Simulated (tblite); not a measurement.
# C5H7BF2Si: geometry relaxation

- system: C5H7BF2Si, SMILES F[C@@H]1C=CB[Si@H](F)C=C1
- method: GFN2-xTB geometry optimisation, gas phase (tblite 0.8.0)

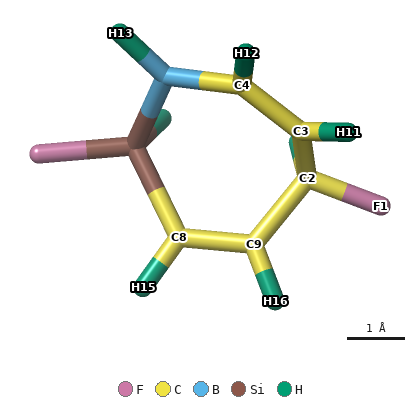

Figure 1. The structure as given in the input (stick view, seen at a tilt; atoms are numbered from 1 in the order of the input).

### The input
```
{"job": {"xc": "GFN2-xTB", "basis": "xTB", "kind": "relax"}, "charge": 0, "multiplicity": 1}
F      0.401400    -2.612300    -1.218500
C      0.205900    -1.311400    -0.770300
C      1.487300    -0.868300    -0.071400
C      1.751500     0.404700     0.302900
B      0.787100     1.643400     0.230800
Si    -1.128400     1.485700    -0.072800
F     -1.955800     2.695300     0.759700
C     -1.607500    -0.181700     0.547400
C     -0.960000    -1.308000     0.186800
H      0.005500    -0.684200    -1.646700
H      2.252400    -1.611800     0.069800
H      2.727700     0.589400     0.738800
H      1.189000     2.690600     0.607400
H     -1.399100     1.571800    -1.513600
H     -2.452100    -0.243800     1.234800
H     -1.312600    -2.250500     0.603500
```

The first line tells a small driver script what to run in tblite; the rest is the geometry in Å.

Command:
```bash
OMP_NUM_THREADS=1 python <driver script> task.json out
```

### Log
```
step      E/eV     max force
  0    -725.80064    1.644
  1    -725.90603    1.271
  2    -725.96395    0.627
  3    -726.00978    0.751
  4    -726.04629    0.507
  5    -726.06403    0.385
  6    -726.08507    0.379
  7    -726.09880    0.313
  8    -726.10752    0.227
  9    -726.11156    0.136
 10    -726.11378    0.105
 11    -726.11516    0.082
 12    -726.11619    0.071
 13    -726.11704    0.073
 14    -726.11765    0.058
 15    -726.11807    0.042
 16    -726.11838    0.038
 17    -726.11858    0.033
 18    -726.11869    0.026
 19    -726.11875    0.019
 20    -726.11880    0.015
 21    -726.11884    0.014
 22    -726.11887    0.012
 23    -726.11889    0.015
 24    -726.11890    0.013
 25    -726.11892    0.012
 26    -726.11893    0.011
 27    -726.11894    0.007
 28    -726.11895    0.006
 29    -726.11895    0.007
 30    -726.11896    0.011
 31    -726.11897    0.010
 32    -726.11898    0.005
 33    -726.11898    0.005
 34    -726.11899    0.008
 35    -726.11899    0.012
 36    -726.11901    0.015
 37    -726.11902    0.012
 38    -726.11903    0.008
 39    -726.11903    0.008
 40    -726.11904    0.009
 41    -726.11905    0.008
 42    -726.11905    0.007
 43    -726.11906    0.007
 44    -726.11907    0.009
 45    -726.11907    0.008
 46    -726.11908    0.006
 47    -726.11909    0.005
 48    -726.11909    0.008
 49    -726.11910    0.011
 50    -726.11912    0.013
 51    -726.11913    0.012
 52    -726.11916    0.012
 53    -726.11918    0.011
 54    -726.11919    0.011
 55    -726.11921    0.011
 56    -726.11923    0.010
 57    -726.11925    0.013
 58    -726.11927    0.016
 59    -726.11929    0.015
 60    -726.11932    0.011
 61    -726.11934    0.009
 62    -726.11935    0.007
 63    -726.11936    0.008
 64    -726.11937    0.007
 65    -726.11938    0.009
 66    -726.11939    0.008
 67    -726.11940    0.006
 68    -726.11941    0.006
 69    -726.11941    0.006
 70    -726.11942    0.007
 71    -726.11942    0.006
 72    -726.11943    0.005
 73    -726.11943    0.004
 74    -726.11943    0.005
 75    -726.11944    0.009
 76    -726.11944    0.007
 77    -726.11945    0.005
 78    -726.11945    0.004
 79    -726.11945    0.005
 80    -726.11945    0.006
 81    -726.11946    0.004
 82    -726.11946    0.004
 83    -726.11946    0.004
 84    -726.11946    0.005
 85    -726.11947    0.004
 86    -726.11947    0.004
 87    -726.11947    0.004
 88    -726.11947    0.005
 89    -726.11948    0.007
 90    -726.11948    0.006
 91    -726.11948    0.003
 92    -726.11949    0.001
```

### Trajectory as extended XYZ (Å, eV, eV/Å), 12 frames, from step=0 to step=92
```
16
Properties=species:S:1:pos:R:3:forces:R:3 step=0 energy=-725.80064
F     0.4014   -2.6123   -1.2185   -0.0680   0.2800  -0.0950
C     0.2059   -1.3114   -0.7703    0.5630  -0.4400   0.7910
C     1.4873   -0.8683   -0.0714   -0.2910   1.1360  -0.2180
C     1.7515    0.4047    0.3029   -0.6320   0.1590  -0.2940
B     0.7871    1.6434    0.2308    0.3750  -0.0520   0.6150
Si   -1.1284    1.4857   -0.0728    0.5670   1.3860   0.0430
F    -1.9558    2.6953    0.7597    0.4070  -1.0610  -0.7440
C    -1.6075   -0.1817    0.5474   -0.2250  -1.4940   0.0380
C    -0.9600   -1.3080    0.1868   -1.0720   1.1110   0.5650
H     0.0055   -0.6842   -1.6467   -0.0180  -0.1280   0.0010
H     2.2524   -1.6118    0.0698   -0.1270  -0.3830  -0.0420
H     2.7277    0.5894    0.7388    0.0060  -0.1990   0.0120
H     1.1890    2.6906    0.6074    0.2510  -0.2480  -0.1940
H    -1.3991    1.5718   -1.5136   -0.4900   0.1250  -0.0250
H    -2.4521   -0.2438    1.2348    0.2830  -0.2260  -0.1340
H    -1.3126   -2.2505    0.6035    0.4720   0.0340  -0.3200
16
Properties=species:S:1:pos:R:3:forces:R:3 step=8 energy=-726.10752
F     0.4005   -2.5870   -1.1808    0.0120  -0.0200  -0.0020
C     0.1980   -1.2960   -0.7272    0.0580   0.0430  -0.0370
C     1.4563   -0.8181   -0.0772    0.0890   0.0380   0.0120
C     1.7464    0.4323    0.3142    0.0250   0.1420   0.1060
B     0.8344    1.6770    0.3079    0.0220   0.0250  -0.1280
Si   -1.0563    1.4794   -0.1176    0.0570   0.1930   0.1060
F    -1.9623    2.5850    0.6680   -0.0620  -0.0450  -0.0380
C    -1.6421   -0.1923    0.5356    0.0430   0.0330   0.0150
C    -0.9821   -1.2879    0.2071   -0.0340  -0.1210  -0.0460
H    -0.0157   -0.7001   -1.6213   -0.0730   0.0370  -0.0800
H     2.1852   -1.6108    0.0464    0.0130  -0.0300   0.0010
H     2.7407    0.5550    0.7326    0.0430  -0.0720   0.0110
H     1.3134    2.7081    0.6136    0.0020  -0.1260   0.0110
H    -1.5205    1.6116   -1.5047   -0.0700  -0.0130  -0.0270
H    -2.4628   -0.2748    1.2309   -0.0740   0.0440  -0.0120
H    -1.2407   -2.2724    0.5611   -0.0530  -0.1280   0.1080
16
Properties=species:S:1:pos:R:3:forces:R:3 step=16 energy=-726.11838
F     0.4141   -2.5805   -1.1832   -0.0040  -0.0280  -0.0080
C     0.1990   -1.2917   -0.7279    0.0310  -0.0030  -0.0210
C     1.4596   -0.8108   -0.0799    0.0240  -0.0050   0.0190
C     1.7567    0.4359    0.3203   -0.0130   0.0170  -0.0040
B     0.8469    1.6802    0.2913   -0.0110   0.0150   0.0180
Si   -1.0516    1.4904   -0.1148    0.0290   0.0090   0.0030
F    -1.9900    2.5746    0.6602   -0.0080  -0.0150   0.0060
C    -1.6315   -0.1910    0.5362    0.0020   0.0110  -0.0080
C    -0.9848   -1.2965    0.2088    0.0210   0.0070   0.0000
H    -0.0329   -0.7006   -1.6236   -0.0150   0.0210  -0.0010
H     2.1828   -1.6088    0.0464    0.0100  -0.0260   0.0020
H     2.7521    0.5419    0.7439   -0.0230  -0.0050  -0.0080
H     1.3328    2.6970    0.6197    0.0010  -0.0040  -0.0080
H    -1.5463    1.6093   -1.4953   -0.0150  -0.0070  -0.0060
H    -2.4693   -0.2592    1.2143   -0.0140   0.0120   0.0100
H    -1.2451   -2.2813    0.5725   -0.0150   0.0020   0.0070
16
Properties=species:S:1:pos:R:3:forces:R:3 step=25 energy=-726.11892
F     0.4125   -2.5820   -1.1868   -0.0010  -0.0020  -0.0030
C     0.2016   -1.2931   -0.7292    0.0060   0.0020  -0.0030
C     1.4622   -0.8135   -0.0798    0.0000   0.0020   0.0080
C     1.7546    0.4347    0.3202    0.0020   0.0050  -0.0030
B     0.8471    1.6814    0.2920   -0.0030   0.0000  -0.0030
Si   -1.0504    1.4930   -0.1158    0.0050  -0.0010  -0.0110
F    -1.9955    2.5683    0.6631   -0.0030   0.0000   0.0050
C    -1.6279   -0.1887    0.5345   -0.0010   0.0000  -0.0020
C    -0.9817   -1.2952    0.2093    0.0000   0.0040   0.0000
H    -0.0335   -0.6979   -1.6218    0.0030   0.0010  -0.0010
H     2.1853   -1.6121    0.0488   -0.0030   0.0010   0.0000
H     2.7486    0.5422    0.7451   -0.0020  -0.0040   0.0030
H     1.3363    2.6972    0.6187   -0.0010  -0.0070  -0.0040
H    -1.5522    1.6066   -1.4951    0.0000   0.0020   0.0040
H    -2.4674   -0.2538    1.2112   -0.0030   0.0010   0.0080
H    -1.2471   -2.2781    0.5742    0.0020  -0.0040   0.0010
16
Properties=species:S:1:pos:R:3:forces:R:3 step=33 energy=-726.11898
F     0.4121   -2.5812   -1.1885   -0.0010  -0.0010  -0.0020
C     0.2020   -1.2925   -0.7300    0.0010   0.0000  -0.0010
C     1.4620   -0.8143   -0.0787   -0.0010   0.0000   0.0030
C     1.7541    0.4343    0.3203    0.0010   0.0000   0.0010
B     0.8467    1.6808    0.2894    0.0010  -0.0010   0.0020
Si   -1.0510    1.4929   -0.1177    0.0030   0.0020  -0.0020
F    -1.9962    2.5653    0.6655    0.0000   0.0040   0.0010
C    -1.6280   -0.1883    0.5341    0.0030   0.0000  -0.0010
C    -0.9815   -1.2945    0.2086    0.0020   0.0000   0.0000
H    -0.0307   -0.6961   -1.6224   -0.0040   0.0000   0.0000
H     2.1846   -1.6131    0.0511   -0.0040  -0.0010   0.0020
H     2.7472    0.5412    0.7477    0.0000   0.0010   0.0020
H     1.3369    2.6957    0.6165   -0.0020   0.0010  -0.0040
H    -1.5548    1.6083   -1.4959   -0.0010   0.0020   0.0020
H    -2.4658   -0.2521    1.2136    0.0010  -0.0040  -0.0020
H    -1.2453   -2.2774    0.5750    0.0010  -0.0020   0.0010
16
Properties=species:S:1:pos:R:3:forces:R:3 step=41 energy=-726.11905
F     0.4125   -2.5799   -1.1929    0.0010   0.0000   0.0000
C     0.2026   -1.2920   -0.7320   -0.0010   0.0000  -0.0010
C     1.4613   -0.8154   -0.0769   -0.0020   0.0000  -0.0010
C     1.7535    0.4333    0.3219   -0.0020  -0.0010  -0.0010
B     0.8466    1.6803    0.2859    0.0060   0.0000   0.0000
Si   -1.0518    1.4931   -0.1193    0.0040   0.0000   0.0070
F    -1.9943    2.5649    0.6681    0.0000   0.0030   0.0020
C    -1.6262   -0.1887    0.5333   -0.0020  -0.0010   0.0000
C    -0.9796   -1.2949    0.2079    0.0000  -0.0010   0.0000
H    -0.0307   -0.6941   -1.6231    0.0020   0.0020   0.0000
H     2.1808   -1.6162    0.0575    0.0020   0.0040   0.0020
H     2.7449    0.5397    0.7533   -0.0050   0.0010   0.0000
H     1.3362    2.6967    0.6092    0.0020   0.0000  -0.0030
H    -1.5595    1.6131   -1.4951   -0.0020  -0.0020  -0.0050
H    -2.4623   -0.2532    1.2146   -0.0030  -0.0010  -0.0010
H    -1.2413   -2.2776    0.5763   -0.0010  -0.0020   0.0000
16
Properties=species:S:1:pos:R:3:forces:R:3 step=50 energy=-726.11912
F     0.4135   -2.5780   -1.1983   -0.0030   0.0040   0.0010
C     0.2028   -1.2914   -0.7344    0.0060   0.0040   0.0030
C     1.4596   -0.8163   -0.0744    0.0030   0.0020   0.0020
C     1.7514    0.4327    0.3236   -0.0010   0.0000   0.0070
B     0.8474    1.6813    0.2813    0.0080  -0.0010  -0.0030
Si   -1.0523    1.4930   -0.1180    0.0040  -0.0050   0.0110
F    -1.9900    2.5656    0.6737   -0.0050   0.0010   0.0030
C    -1.6261   -0.1902    0.5329   -0.0020  -0.0040  -0.0020
C    -0.9792   -1.2960    0.2061    0.0060   0.0000   0.0000
H    -0.0295   -0.6905   -1.6238    0.0010  -0.0040   0.0020
H     2.1781   -1.6170    0.0658   -0.0050  -0.0020  -0.0020
H     2.7401    0.5386    0.7612   -0.0010   0.0000  -0.0040
H     1.3412    2.6988    0.5950   -0.0040   0.0000  -0.0040
H    -1.5643    1.6136   -1.4919   -0.0020   0.0000  -0.0080
H    -2.4622   -0.2563    1.2141    0.0000   0.0020   0.0010
H    -1.2382   -2.2791    0.5759   -0.0050   0.0030  -0.0050
16
Properties=species:S:1:pos:R:3:forces:R:3 step=58 energy=-726.11927
F     0.4167   -2.5712   -1.2077   -0.0030  -0.0020   0.0020
C     0.2046   -1.2873   -0.7373    0.0000  -0.0020   0.0020
C     1.4574   -0.8173   -0.0664    0.0000   0.0010   0.0030
C     1.7493    0.4314    0.3317    0.0020   0.0040  -0.0070
B     0.8509    1.6831    0.2691   -0.0010   0.0000   0.0040
Si   -1.0530    1.4919   -0.1119    0.0010  -0.0070   0.0100
F    -1.9838    2.5632    0.6901   -0.0020  -0.0020  -0.0030
C    -1.6270   -0.1933    0.5327    0.0080  -0.0010   0.0070
C    -0.9781   -1.2970    0.2023   -0.0070  -0.0050  -0.0130
H    -0.0247   -0.6823   -1.6244    0.0000   0.0010   0.0050
H     2.1693   -1.6221    0.0825    0.0040   0.0030   0.0030
H     2.7337    0.5367    0.7789   -0.0010  -0.0030  -0.0010
H     1.3513    2.7061    0.5525   -0.0020  -0.0010  -0.0040
H    -1.5730    1.6128   -1.4832    0.0000   0.0090  -0.0050
H    -2.4634   -0.2637    1.2134    0.0030   0.0030  -0.0030
H    -1.2376   -2.2820    0.5663   -0.0020   0.0020   0.0000
16
Properties=species:S:1:pos:R:3:forces:R:3 step=66 energy=-726.11939
F     0.4192   -2.5673   -1.2144    0.0040  -0.0020  -0.0020
C     0.2062   -1.2857   -0.7388   -0.0060  -0.0030   0.0020
C     1.4554   -0.8185   -0.0592    0.0000  -0.0020   0.0020
C     1.7478    0.4309    0.3358    0.0000   0.0030  -0.0020
B     0.8535    1.6844    0.2605   -0.0040   0.0050  -0.0020
Si   -1.0532    1.4905   -0.1057   -0.0040   0.0010   0.0070
F    -1.9822    2.5592    0.7018    0.0000  -0.0020   0.0020
C    -1.6258   -0.1966    0.5339   -0.0020   0.0060   0.0000
C    -0.9790   -1.2997    0.1973   -0.0040   0.0000   0.0030
H    -0.0201   -0.6756   -1.6229    0.0000  -0.0030  -0.0040
H     2.1643   -1.6240    0.0982    0.0030  -0.0070   0.0010
H     2.7291    0.5350    0.7899    0.0030   0.0030   0.0000
H     1.3587    2.7118    0.5170    0.0040   0.0010   0.0010
H    -1.5774    1.6188   -1.4750    0.0010   0.0030  -0.0040
H    -2.4632   -0.2684    1.2131    0.0020  -0.0030  -0.0030
H    -1.2406   -2.2858    0.5570    0.0020  -0.0010  -0.0010
16
Properties=species:S:1:pos:R:3:forces:R:3 step=75 energy=-726.11944
F     0.4213   -2.5675   -1.2150    0.0000  -0.0020   0.0020
C     0.2067   -1.2863   -0.7389   -0.0050   0.0000   0.0000
C     1.4546   -0.8190   -0.0567    0.0000  -0.0010   0.0000
C     1.7472    0.4313    0.3355    0.0000   0.0030   0.0000
B     0.8542    1.6856    0.2575   -0.0020   0.0010   0.0000
Si   -1.0540    1.4913   -0.1030    0.0010  -0.0030   0.0080
F    -1.9836    2.5571    0.7077    0.0030  -0.0020   0.0000
C    -1.6263   -0.1974    0.5331    0.0000   0.0040  -0.0020
C    -0.9796   -1.3006    0.1957   -0.0010   0.0010   0.0030
H    -0.0185   -0.6761   -1.6232    0.0000   0.0000  -0.0040
H     2.1620   -1.6253    0.1040    0.0030  -0.0010   0.0010
H     2.7279    0.5364    0.7908    0.0020  -0.0010   0.0000
H     1.3629    2.7132    0.5069   -0.0020  -0.0010   0.0000
H    -1.5769    1.6238   -1.4724   -0.0020   0.0010  -0.0030
H    -2.4639   -0.2708    1.2121    0.0030   0.0000  -0.0050
H    -1.2417   -2.2869    0.5543    0.0010   0.0000   0.0000
16
Properties=species:S:1:pos:R:3:forces:R:3 step=83 energy=-726.11946
F     0.4221   -2.5684   -1.2134    0.0020  -0.0040   0.0000
C     0.2071   -1.2866   -0.7392   -0.0010  -0.0030   0.0000
C     1.4543   -0.8190   -0.0556    0.0010   0.0010  -0.0010
C     1.7472    0.4316    0.3352    0.0000   0.0010   0.0020
B     0.8546    1.6862    0.2558   -0.0010   0.0010  -0.0020
Si   -1.0541    1.4917   -0.1012    0.0000  -0.0010   0.0010
F    -1.9829    2.5551    0.7133    0.0020   0.0010   0.0010
C    -1.6268   -0.1977    0.5316    0.0000   0.0010   0.0000
C    -0.9797   -1.3006    0.1948   -0.0010   0.0000   0.0000
H    -0.0172   -0.6778   -1.6248    0.0010   0.0010   0.0030
H     2.1611   -1.6254    0.1077    0.0000  -0.0010  -0.0020
H     2.7275    0.5363    0.7913    0.0010   0.0020   0.0010
H     1.3639    2.7145    0.5009    0.0000   0.0000   0.0000
H    -1.5777    1.6275   -1.4701   -0.0030   0.0010  -0.0020
H    -2.4654   -0.2716    1.2092    0.0000   0.0000  -0.0010
H    -1.2415   -2.2870    0.5533   -0.0010   0.0000  -0.0010
16
Properties=species:S:1:pos:R:3:forces:R:3 step=92 energy=-726.11949
F     0.4246   -2.5704   -1.2108    0.0000   0.0000  -0.0010
C     0.2083   -1.2881   -0.7384    0.0000   0.0000   0.0000
C     1.4547   -0.8192   -0.0541    0.0000   0.0000   0.0000
C     1.7469    0.4319    0.3358    0.0000   0.0000   0.0000
B     0.8547    1.6864    0.2528    0.0000   0.0000   0.0000
Si   -1.0546    1.4922   -0.1010    0.0000   0.0000   0.0000
F    -1.9784    2.5539    0.7215    0.0000   0.0010  -0.0010
C    -1.6276   -0.1981    0.5290    0.0000   0.0000   0.0010
C    -0.9802   -1.3013    0.1934    0.0000   0.0010   0.0000
H    -0.0150   -0.6801   -1.6248    0.0010   0.0000  -0.0010
H     2.1618   -1.6253    0.1099    0.0010   0.0000   0.0010
H     2.7268    0.5374    0.7929    0.0010   0.0000  -0.0010
H     1.3646    2.7154    0.4938    0.0000   0.0000   0.0000
H    -1.5830    1.6338   -1.4676   -0.0010   0.0000   0.0010
H    -2.4675   -0.2720    1.2049   -0.0010  -0.0010   0.0000
H    -1.2435   -2.2876    0.5513    0.0000   0.0010   0.0000
```

### Results in brief

```json
{"quantity": "outcome", "value": "converged"}
{"quantity": "total energy", "value": "−726.1195 eV"}
{"quantity": "hardware", "value": "1 CPU thread, shared host"}
{"quantity": "wall time", "value": "1.6 s"}
{"quantity": "peak memory", "value": "0.18 GiB"}
```

Hardware used: one thread of AMD EPYC. The machine was shared with other jobs.
